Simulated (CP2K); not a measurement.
**PM3 run of AlBNH4SF (SMILES B[NH][Al]([F])[SH])**

Aim: the energy change on altering one bond length of AlBNH4SF at PM3, from 2 runs. Input form: an ASE script.

The results are computed with CP2K 2026.2.

2 further runs of the same task are left out: 2 set aside as unsound or not needed.

**1. The structure to begin with**

The species is AlBNH4SF (9 atoms), meant as a singlet with charge 0. As SMILES, `B[NH][Al]([F])[SH]`. Geometry: a GFN2-xTB relaxation, a rough one for these elements and not checked as a minimum. This is one conformer, not always the lowest.

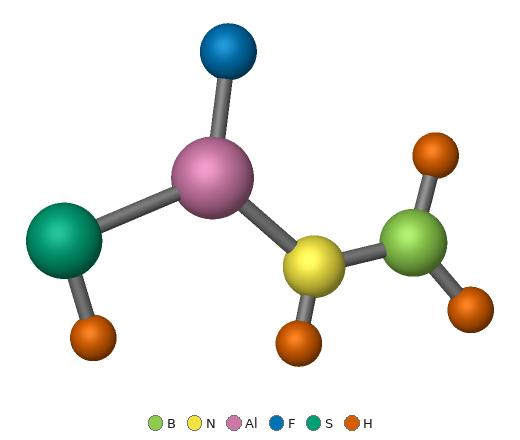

The structure, seen from a chosen angle (boron green, nitrogen yellow, aluminium pink, fluorine blue, sulfur teal, hydrogen orange).

**2. Energy and gradient at PM3**

File cp2k_ase.py:

```python
import numpy as np
from ase import Atoms
from ase.calculators.cp2k import CP2K

atoms = Atoms(['B', 'N', 'Al', 'F', 'S', 'H', 'H', 'H', 'H'],
              positions=[(1.473050, -0.289500, 1.031390),
                         (0.183730, 0.028830, 0.564880),
                         (-0.418600, 0.016260, -1.141900),
                         (0.560550, -0.349890, -2.410960),
                         (-2.515130, 0.507490, -1.526570),
                         (1.704740, -0.230700, 2.179810),
                         (2.281950, -0.609730, 0.248660),
                         (-0.478340, 0.298770, 1.285570),
                         (-2.791950, 0.628480, -0.230880)])
atoms.set_cell([17.1, 13.2, 16.6])
atoms.center()
inp = """
&FORCE_EVAL
    METHOD QS
    &DFT
        &QS
            METHOD PM3
            EPS_DEFAULT 1.0E-10
            &SE
                &COULOMB
                    CUTOFF [angstrom] 50
                    RC_RANGE [angstrom] 0
                &END COULOMB
                &EXCHANGE
                    CUTOFF [angstrom] 50
                    RC_RANGE [angstrom] 0
                &END EXCHANGE
            &END SE
        &END QS
        &POISSON
            PERIODIC NONE
            POISSON_SOLVER ANALYTIC
        &END POISSON
        ! SCF settings
        &SCF
            SCF_GUESS ATOMIC
            EPS_SCF 1.0E-06
            MAX_SCF 30
            &OT
                MINIMIZER DIIS
                PRECONDITIONER FULL_ALL
            &END OT
            &OUTER_SCF
                EPS_SCF 1.0E-06
                MAX_SCF 8
            &END OUTER_SCF
        &END SCF
        &PRINT
            &MOMENTS
                PERIODIC F
                REFERENCE COM
                MAX_MOMENT 1
            &END MOMENTS
            &MO_CUBES
                NLUMO 5
                NHOMO -1
                WRITE_CUBE F
            &END MO_CUBES
            &HIRSHFELD OFF
            &END HIRSHFELD
        &END PRINT
    &END DFT
    ! structure
    &SUBSYS
    &END SUBSYS
&END FORCE_EVAL
"""
calculator = CP2K(command="cp2k.psmp -s", label="mol", inp=inp, basis_set=None, basis_set_file=None, potential_file=None, pseudo_potential=None, xc=None, cutoff=None, max_scf=None, charge=None, uks=False,
            force_eval_method=None, print_level="LOW", poisson_solver=None, stress_tensor=False)
atoms.calc = calculator
print("E / eV:", round(atoms.get_potential_energy(), 6))
forces = atoms.get_forces()
print(np.array2string(forces, precision=5, suppress_small=True))
print("largest force / (eV/A): %.4f" % np.linalg.norm(forces, axis=1).max())
```

Command:

```
$ OMP_NUM_THREADS=1 python cp2k_ase.py
```

What it wrote:

```text
E / eV: -961.970643
[[-0.44358  0.09095 -0.33784]
 [-1.76247  0.44778 -0.58314]
 [ 0.99165 -0.1117   1.51687]
 [ 0.5101  -0.16133 -0.37646]
 [-0.75028  0.1756   0.24005]
 [ 0.31234 -0.03598  0.47097]
 [ 0.47064 -0.16386 -0.27435]
 [ 0.72309 -0.26393 -0.38239]
 [-0.05148  0.02247 -0.27372]]
largest force / (eV/A): 1.9097
```

mol.out:

```text
CP2K| version string:                                       CP2K version 2026.2
 CP2K| Input file name                                                   mol.inp

 GLOBAL| Basis set file name                                           BASIS_SET
 GLOBAL| Potential file name                                           POTENTIAL
 GLOBAL| Coordinate file name                                      __STD_INPUT__
 GLOBAL| Method name                                                        CP2K
 GLOBAL| Project name                                                        mol
 GLOBAL| Run type                                                   ENERGY_FORCE
 GLOBAL| FFT library                                                       FFTW3
 GLOBAL| Diagonalization library                                       ScaLAPACK
 GLOBAL| Global print level                                                  LOW
 GLOBAL| Total number of message passing processes                             1
 GLOBAL| Number of threads for this process                                    1
 GLOBAL| CPU model name                                                  UNKNOWN

 GENERATE|  Preliminary Number of Bonds generated:                             0
 GENERATE|  Achieved consistency in connectivity generation.

 *** WARNING in qs_kind_types.F:2264 :: Information provided in the input ***
 *** file regarding BASIS for KIND <B> will be ignored!                   ***

 *** WARNING in qs_kind_types.F:2264 :: Information provided in the input ***
 *** file regarding BASIS for KIND <N> will be ignored!                   ***

 *** WARNING in qs_kind_types.F:2264 :: Information provided in the input ***
 *** file regarding BASIS for KIND <Al> will be ignored!                  ***

 *** WARNING in qs_kind_types.F:2264 :: Information provided in the input ***
 *** file regarding BASIS for KIND <F> will be ignored!                   ***

 *** WARNING in qs_kind_types.F:2264 :: Information provided in the input ***
 *** file regarding BASIS for KIND <S> will be ignored!                   ***

 *** WARNING in qs_kind_types.F:2264 :: Information provided in the input ***
 *** file regarding BASIS for KIND <H> will be ignored!                   ***

                                   2008 - 2015

 SEMIEMPIRICAL|                             Coulomb Integral cutoff/taper values
 SEMIEMPIRICAL| Cutoff [a.u.]                                             94.486
 SEMIEMPIRICAL| Taper  [a.u.]                                             94.486
 SEMIEMPIRICAL| Range  [a.u.]                                              0.000

 SEMIEMPIRICAL|                            Exchange Integral cutoff/taper values
 SEMIEMPIRICAL| Cutoff [a.u.]                                             94.486
 SEMIEMPIRICAL| Taper  [a.u.]                                             94.486
 SEMIEMPIRICAL| Range  [a.u.]                                              0.000

 TOTAL NUMBERS AND MAXIMUM NUMBERS

  Total number of            - Atomic kinds:                                   6
                             - Atoms:                                          9
                             - Shell sets:                                    14
                             - Shells:                                        14
                             - Primitive Cartesian functions:                 84
                             - Cartesian basis functions:                     24
                             - Spherical basis functions:                     24

  Maximum angular momentum of the orbital basis functions:                     1

 SCF PARAMETERS         Density guess:                                    ATOMIC
                        --------------------------------------------------------
                        max_scf:                                              30
                        max_scf_history:                                       0
                        max_diis:                                              4
                        --------------------------------------------------------
                        eps_scf:                                        1.00E-06
                        eps_scf_history:                                0.00E+00
                        eps_diis:                                       0.00E+00
                        eps_eigval:                                     1.00E-05
                        --------------------------------------------------------
                        level_shift [a.u.]:                             0.000000
                        --------------------------------------------------------
                        Outer loop SCF in use
                        No variables optimised in outer loop
                        eps_scf                                         1.00E-06
                        max_scf                                                8
                        No outer loop optimization
                        step_size                                       5.00E-01

 Extrapolation method: initial_guess

 Number of electrons:                                                         28
 Number of occupied orbitals:                                                 14
 Number of molecular orbitals:                                                14

 Number of orbital functions:                                                 24
 Number of independent orbital functions:                                     24

 SCF WAVEFUNCTION OPTIMIZATION

  ----------------------------------- OT ---------------------------------------
  Minimizer      : DIIS                : direct inversion
                                         in the iterative subspace
                                         using   7 DIIS vectors
                                         safer DIIS on
  Preconditioner : FULL_ALL            : diagonalization, state selective
  Precond_solver : DEFAULT
  stepsize       :    0.15000000                  energy_gap     :    0.08000000
  eps_taylor     :   0.10000E-15                  max_taylor     :             4
  ----------------------------------- OT ---------------------------------------

  Step     Update method      Time    Convergence         Total energy    Change
  ------------------------------------------------------------------------------
     1 OT DIIS     0.15E+00    0.0     0.34459293       -31.2535787355 -3.13E+01
     2 OT DIIS     0.15E+00    0.0     0.31458532       -32.4458993934 -1.19E+00
     3 OT DIIS     0.15E+00    0.0     0.24068871       -33.7919268342 -1.35E+00
     4 OT DIIS     0.15E+00    0.0     0.10884078       -34.5296235850 -7.38E-01
     5 OT DIIS     0.15E+00    0.0     0.09552214       -34.8135208822 -2.84E-01
     6 OT DIIS     0.15E+00    0.0     0.08186477       -35.0308289091 -2.17E-01
     7 OT DIIS     0.15E+00    0.0     0.06968704       -35.1654597947 -1.35E-01
     8 OT DIIS     0.15E+00    0.0     0.04629504       -35.2783363933 -1.13E-01
     9 OT DIIS     0.15E+00    0.0     0.05036511       -35.3026468365 -2.43E-02
    10 OT DIIS     0.15E+00    0.0     0.04904582       -35.2941839845  8.46E-03
    11 OT DIIS     0.15E+00    0.0     0.02113178       -35.3332073049 -3.90E-02
    12 OT DIIS     0.15E+00    0.0     0.01069137       -35.3407579890 -7.55E-03
    13 OT DIIS     0.15E+00    0.0     0.00898700       -35.3434091123 -2.65E-03
    14 OT DIIS     0.15E+00    0.0     0.00599964       -35.3457058534 -2.30E-03
    15 OT DIIS     0.15E+00    0.0     0.00601134       -35.3466934089 -9.88E-04
    16 OT DIIS     0.15E+00    0.0     0.00350928       -35.3477506452 -1.06E-03
    17 OT DIIS     0.15E+00    0.0     0.00293513       -35.3483523010 -6.02E-04
    18 OT DIIS     0.15E+00    0.0     0.00246749       -35.3489467138 -5.94E-04
    19 OT DIIS     0.15E+00    0.0     0.00244180       -35.3491945589 -2.48E-04
    20 OT DIIS     0.15E+00    0.0     0.00207935       -35.3494639099 -2.69E-04
    21 OT DIIS     0.15E+00    0.0     0.00168419       -35.3497066222 -2.43E-04
    22 OT DIIS     0.15E+00    0.0     0.00157912       -35.3498617152 -1.55E-04
    23 OT DIIS     0.15E+00    0.0     0.00153302       -35.3500202260 -1.59E-04
    24 OT DIIS     0.15E+00    0.0     0.00138188       -35.3501486349 -1.28E-04
    25 OT DIIS     0.15E+00    0.0     0.00124908       -35.3502868266 -1.38E-04
    26 OT DIIS     0.15E+00    0.0     0.00115306       -35.3504537100 -1.67E-04
    27 OT DIIS     0.15E+00    0.0     0.00113332       -35.3505728592 -1.19E-04
    28 OT DIIS     0.15E+00    0.0     0.00117915       -35.3507035317 -1.31E-04
    29 OT DIIS     0.15E+00    0.0     0.00100241       -35.3508100604 -1.07E-04
    30 OT DIIS     0.15E+00    0.0     0.00095297       -35.3509170899 -1.07E-04

  Leaving inner SCF loop after reaching    30 steps.

  Core-core repulsion energy [eV]:                           1507.36504234934137
  Core Hamiltonian energy [eV]:                             -1571.34915895195491
  Two-electron integral energy [eV]:                        -1795.92651602238834
  Electronic energy [eV]:                                   -2469.31241696314919

  Total energy [eV]:                                         -961.94737461380782

  Atomic reference energy [eV]:                               956.82017792058889
  Heat of formation [kcal/mol]:                              -118.23597395534226

  outer SCF iter =    1 RMS gradient =   0.95E-03 energy =        -35.3509170899

  ----------------------------------- OT ---------------------------------------
  Minimizer      : DIIS                : direct inversion
                                         in the iterative subspace
                                         using   7 DIIS vectors
                                         safer DIIS on
  Preconditioner : FULL_ALL            : diagonalization, state selective
  Precond_solver : DEFAULT
  stepsize       :    0.15000000                  energy_gap     :    0.08000000
  eps_taylor     :   0.10000E-15                  max_taylor     :             4
  ----------------------------------- OT ---------------------------------------

  Step     Update method      Time    Convergence         Total energy    Change
  ------------------------------------------------------------------------------
     1 OT DIIS     0.15E+00    0.0     0.00327090       -35.3510327390 -1.16E-04
     2 OT DIIS     0.15E+00    0.0     0.00201195       -35.3514661690 -4.33E-04
     3 OT DIIS     0.15E+00    0.0     0.00054454       -35.3517428610 -2.77E-04
     4 OT DIIS     0.15E+00    0.0     0.00015476       -35.3517697562 -2.69E-05
     5 OT DIIS     0.15E+00    0.0     0.00005841       -35.3517718997 -2.14E-06
     6 OT DIIS     0.15E+00    0.0     0.00003595       -35.3517720776 -1.78E-07
     7 OT DIIS     0.15E+00    0.0     0.00001323       -35.3517721875 -1.10E-07
     8 OT DIIS     0.15E+00    0.0     0.00000484       -35.3517722011 -1.36E-08
     9 OT DIIS     0.15E+00    0.0     0.00000166       -35.3517722034 -2.30E-09
    10 OT DIIS     0.15E+00    0.0     0.00000102       -35.3517722036 -1.78E-10
    11 OT DIIS     0.15E+00    0.0     0.00000031       -35.3517722037 -9.93E-11

  *** SCF run converged in    11 steps ***

  Core-core repulsion energy [eV]:                           1507.36504234934137
  Core Hamiltonian energy [eV]:                             -1571.09976206292458
  Two-electron integral energy [eV]:                        -1796.47184746301355
  Electronic energy [eV]:                                   -2469.33568579443136

  Total energy [eV]:                                         -961.97064344509010

  Atomic reference energy [eV]:                               956.82017792058889
  Heat of formation [kcal/mol]:                              -118.77256599463348

  outer SCF iter =    2 RMS gradient =   0.31E-06 energy =        -35.3517722037
  outer SCF loop converged in   2 iterations or   41 steps

 SE_DIPOLE| Dipole type                                             non-periodic
 SE_DIPOLE| Moment [a.u.]           0.01294793      -0.10185468      -1.16877781
 SE_DIPOLE| Moment [Debye]          0.03291035      -0.25888874      -2.97073659
 SE_DIPOLE| Derivative [a.u.]       0.00000000       0.00000000       0.00000000

 *** WARNING in qs_scf_post_se.F:140 :: Printing of MO cube files not ***
 *** implemented for Semi-Empirical method.                           ***

 ENERGY| Total FORCE_EVAL ( QS ) energy [hartree]            -35.351772203733752

 -------------------------------------------------------------------------------
 -                                                                             -
 -                                T I M I N G                                  -
 -                                                                             -
 -------------------------------------------------------------------------------
 SUBROUTINE                       CALLS  ASD         SELF TIME        TOTAL TIME
                                MAXIMUM       AVERAGE  MAXIMUM  AVERAGE  MAXIMUM
 CP2K                                 1  1.0    0.037    0.037    0.300    0.300
 qs_forces                            1  2.0    0.000    0.000    0.254    0.254
 qs_energies                          1  3.0    0.000    0.000    0.252    0.252
 scf_env_do_scf                       1  4.0    0.000    0.000    0.250    0.250
 scf_env_do_scf_inner_loop           41  5.0    0.002    0.002    0.242    0.242
 qs_scf_new_mos                      41  6.0    0.000    0.000    0.220    0.220
 qs_scf_loop_do_ot                   41  7.0    0.000    0.000    0.219    0.219
 ot_scf_mini                         41  8.0    0.000    0.000    0.210    0.210
 dbcsr_multiply_generic             927 11.3    0.012    0.012    0.191    0.191
 ot_mini                             41  9.0    0.000    0.000    0.146    0.146
 qs_ot_get_derivative                41 10.0    0.000    0.000    0.115    0.115
 make_m2s                          1854 12.3    0.006    0.006    0.082    0.082
 qs_ot_get_derivative_diag           29 11.0    0.000    0.000    0.062    0.062
 multiply_cannon                    927 12.3    0.031    0.031    0.052    0.052
 qs_ot_get_p                         43  8.9    0.000    0.000    0.047    0.047
 -------------------------------------------------------------------------------

 -------------------------------------------------------------------------------
```

It took 0.97 s on 1 thread of Arm Neoverse V2, shared host.

(Part 1 of 2 ends here.)
